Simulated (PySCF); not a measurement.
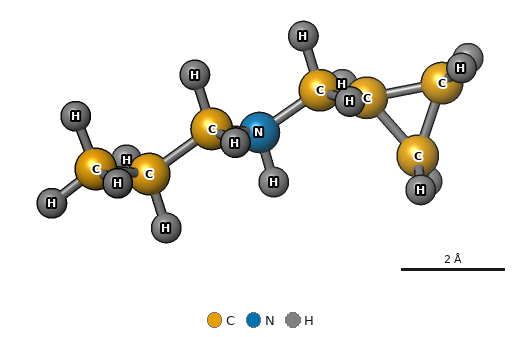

**Figure 1.** The structure (ball-and-stick view, seen at a tilt). Bond lengths as drawn: C–C 1.50 to 1.52 Å, C–H 1.09 to 1.12 Å, C–N 1.44 Å and H–N 1.02 Å.

**NMR shielding calculation of C$_{7}$H$_{15}$N**

- system: C$_{7}$H$_{15}$N, SMILES CCCNCC1CC1
- method: GIAO wB97X-D/pcSseg-1 NMR shielding, non-relativistic, IEF-PCM chloroform (PySCF 2.14.0)

The geometry comes from this level: PBE0-D3(BJ)/def2-SVP. Figures and captions count atoms from 1; the log counts them from 0 in places.

The input:
```
{"job": {"xc": "wB97X-D", "basis": "pcSseg-1", "solvent": "chloroform", "kind": "nmr", "pop": false}, "charge": 0, "multiplicity": 1}
C      3.860058     0.447299     0.143598
C      2.560382     0.272582    -0.623542
C      1.352473     0.074629     0.275773
N      0.151308    -0.152432    -0.488037
C     -1.038377    -0.365026     0.297603
C     -2.237818    -0.582777    -0.583416
C     -3.614939    -0.287372    -0.076859
C     -2.996688     0.600362    -1.116491
H      4.710648     0.611769    -0.534788
H      3.811812     1.308611     0.829970
H      4.087621    -0.444189     0.750302
H      2.386866     1.154594    -1.266886
H      2.624958    -0.591137    -1.305317
H      1.522093    -0.806466     0.921600
H      1.269312     0.941490     0.973727
H     -0.003780     0.614792    -1.139478
H     -1.258301     0.472857     1.002243
H     -0.879690    -1.255335     0.933304
H     -2.132594    -1.434449    -1.263071
H     -4.430475    -0.950166    -0.376019
H     -3.710702     0.106959     0.939016
H     -3.383888     0.557239    -2.137829
H     -2.671878     1.597265    -0.802066
```

The first line tells a small driver script what to run in PySCF; the rest is the geometry in Å.

Run as:
```bash
OMP_NUM_THREADS=1 python <driver script> task.json out
```

Output:
```
coarse grid: 17968 points
cycle   1  E = -330.2624224249  dE =  1.169e+00  |g| = 3.263e-01  |ddm| = 4.000e+00
cycle   2  E = -330.2816029305  dE = -1.918e-02  |g| = 2.274e-01  |ddm| = 4.586e-01
cycle   3  E = -330.2922761415  dE = -1.067e-02  |g| = 4.434e-02  |ddm| = 1.806e-01
cycle   4  E = -330.2926775604  dE = -4.014e-04  |g| = 1.481e-02  |ddm| = 4.377e-02
cycle   5  E = -330.2927249911  dE = -4.743e-05  |g| = 3.803e-03  |ddm| = 1.405e-02
cycle   6  E = -330.2927287194  dE = -3.728e-06  |g| = 6.075e-04  |ddm| = 4.354e-03
final grid: 170032 points
cycle   7  E = -330.3462864425  dE = -2.603e-04  |g| = 5.133e-03  |ddm| = 5.201e-02
cycle   8  E = -330.3462917765  dE = -5.334e-06  |g| = 3.989e-03  |ddm| = 1.214e-02
cycle   9  E = -330.3462950150  dE = -3.239e-06  |g| = 6.426e-04  |ddm| = 2.911e-03
cycle  10  E = -330.3462951423  dE = -1.273e-07  |g| = 3.001e-04  |ddm| = 1.649e-03
cycle  11  E = -330.3462951642  dE = -2.190e-08  |g| = 5.433e-05  |ddm| = 3.246e-04
cycle  12  E = -330.3462951656  dE = -1.376e-09  |g| = 1.572e-05  |ddm| = 1.740e-04
cycle  13  E = -330.3462951657  dE = -9.504e-11  |g| = 4.778e-06  |ddm| = 3.747e-05
```

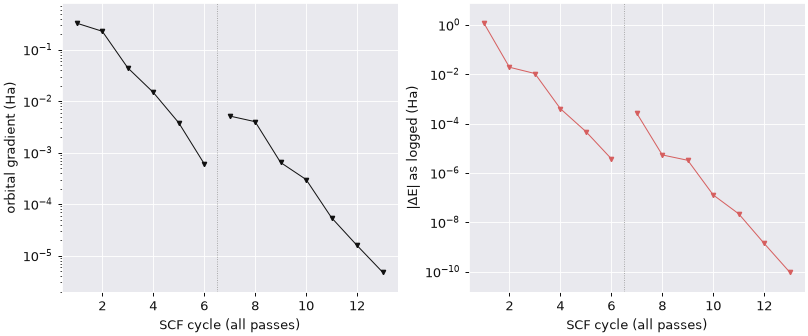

**Figure 2.** Convergence of the self-consistent field: orbital gradient and size of the energy change against the SCF cycle. The dotted line marks the change from a coarse to the final integration grid. The first 6 cycles use a coarse grid, the final grid takes over at cycle 7, and the field converges after 13 cycles in all.

```
converged SCF energy = -330.3462951657

GIAO shielding tensors (ppm)
atom      isotropic    diamagn.    paramagn.     s11        s22        s33       span
  0 C      171.356     243.074     -71.718    161.668    165.719    186.681     25.013
  1 C      157.708     247.663     -89.955    142.975    157.722    172.428     29.453
  2 C      129.970     247.336    -117.366    103.861    120.570    165.479     61.618
  3 N      208.208     325.186    -116.978    156.681    231.382    236.560     79.879
  4 C      126.827     244.821    -117.995    101.191    124.204    155.084     53.893
  5 C      171.685     244.385     -72.700    139.407    159.145    216.504     77.097
  6 C      181.823     258.136     -76.312    155.493    174.697    215.280     59.787
  7 C      179.649     253.563     -73.914    147.382    174.399    217.166     69.784
  8 H       30.199      24.983       5.216     25.651     27.416     37.531     11.880
  9 H       30.459      27.883       2.576     26.117     28.778     36.480     10.363
 10 H       30.471      27.539       2.932     26.118     28.643     36.652     10.533
 11 H       30.137      32.114      -1.977     25.157     30.742     34.511      9.354
 12 H       29.887      31.653      -1.765     25.192     30.082     34.388      9.197
 13 H       29.109      33.693      -4.585     24.501     29.753     33.072      8.571
 14 H       29.017      33.873      -4.856     24.489     29.340     33.221      8.732
 15 H       31.412      38.757      -7.344     21.828     35.023     37.386     15.558
 16 H       29.852      33.512      -3.660     24.787     31.369     33.402      8.615
 17 H       28.344      32.332      -3.988     23.192     29.452     32.389      9.197
 18 H       30.497      31.222      -0.725     23.907     28.358     39.227     15.321
 19 H       30.911      29.129       1.783     25.039     26.347     41.348     16.308
 20 H       31.224      31.474      -0.250     25.131     28.616     39.926     14.795
 21 H       30.925      29.833       1.092     25.483     26.199     41.091     15.608
 22 H       31.373      31.998      -0.625     26.355     28.284     39.480     13.124
```

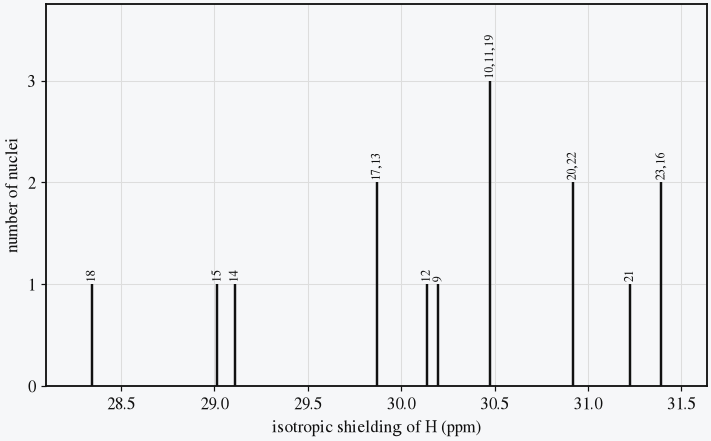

**Figure 3.** Isotropic shieldings of the hydrogen nuclei in this fixed geometry, labelled by atom number; shielding grows to the right, so chemical shift grows to the left. The least shielded is H18 (28.3 ppm), the most shielded H16 (31.4 ppm).

Key numbers:

- outcome: converged
- total energy: −330.346295 hartree
- HOMO: −8.23 eV
- LUMO: 3.49 eV
- dipole moment: 1.00 D
- isotropic shielding, C: 126.8 to 181.8 ppm
- isotropic shielding, N: 208.2 ppm
- isotropic shielding, H: 28.3 to 31.4 ppm
- hardware: 1 CPU thread, shared host
- wall time: 58 s
- peak memory: 1.4 GiB

Hardware used: one thread of Intel Xeon at 2.7 GHz. The machine was shared with other jobs.
